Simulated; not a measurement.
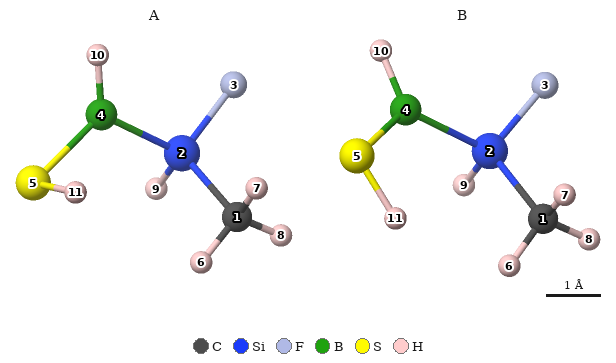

Two geometries of CH6BFSSi (coarse preliminary run), drawn at one scale. One is the start of a relaxation, the other its converged end. A ball-and-stick model, seen from a free direction.

Theory: RKS PBE-D4/def2-SVP. Settings: force threshold 0.03 eV/Å; at most 200 steps.

**Which geometry has the lower energy?**

Structure B is the relaxed one. The start comes from a force field. The energy falls by 33.1 kcal/mol in 12 geometry steps. The largest force component goes from 2.9 to 0.025 eV/Å. The atom that moves furthest after the best rigid fit is S5 (0.83 Å). Largest moves by element: S 0.83 Å, H 0.75 Å, B 0.13 Å, C 0.11 Å, F 0.11 Å, Si 0.08 Å. Among the contacts that change: B4–S5 1.940 → 1.775 Å, Si2–H9 1.433 → 1.512 Å, S5–H11 1.442 → 1.369 Å, B4–H10 1.143 → 1.215 Å. Bond angles that change, for instance: B4–S5–H11 92.2° → 100.5°, S5–B4–H10 120.4° → 112.6°, Si2–B4–S5 117.2° → 124.4°. Among other motions, groups turn about B4–S5 by about 90°, Si2–B4 by about 35°.

Timing: a run of the calculation behind this (11 atoms in its input) took 11 s (wall time) on 4 threads of Intel Xeon 6975P-C. The command was `dft run in.yaml --threads 4 --pin off --events-out ev --progress --plain --max-ram 10444MiB`. The host was shared, and the program was a development build.
